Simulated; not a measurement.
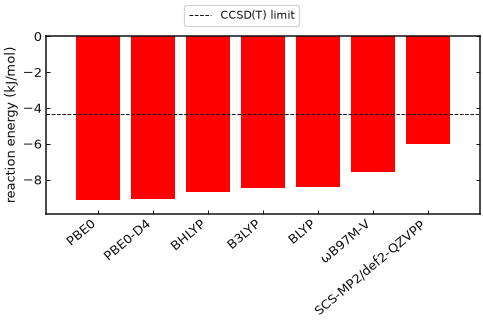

Electronic reaction energy of GeH₄O₃ ([OH][GeH]([OH])[OH]) + SiClF (F[Si]Cl) [singlet] → GeH₃O₂F ([OH][GeH]([OH])[F]) + SiHOCl (O[Si]Cl) [singlet] (SMILES in brackets) at several levels (functionals in def2-TZVPP unless a basis is named), isolated molecules at PBE0-D4 triple-zeta geometries, minima by their frequencies, no zero-point or thermal terms. The line is frozen-core CCSD(T) at the basis limit (MP2 extrapolated from triple and quadruple zeta, plus CCSD(T) less MP2 in a smaller set). No dispersion term is added to PBE0, BHLYP, B3LYP and BLYP. The distance of SCS-MP2/def2-QZVPP to the limit includes basis error.

**What range do the values span, the line included?**

From −9.2 kJ/mol (PBE0) to −4.3 kJ/mol (CCSD(T) limit).

**Give the values.**

| level | kJ/mol | less CCSD(T) limit |
| --- | --- | --- |
| PBE0 | −9.2 | −4.8 |
| PBE0-D4 | −9.1 | −4.8 |
| BHLYP | −8.7 | −4.4 |
| B3LYP | −8.5 | −4.2 |
| BLYP | −8.4 | −4.1 |
| ωB97M-V | −7.6 | −3.2 |
| SCS-MP2/def2-QZVPP | −6.0 | −1.7 |
| CCSD(T) limit | −4.3 | 0.0 |

Note: no scalar relativity up to krypton; outer-core shells are correlated without core-valence functions, which makes the correlated values less sure.
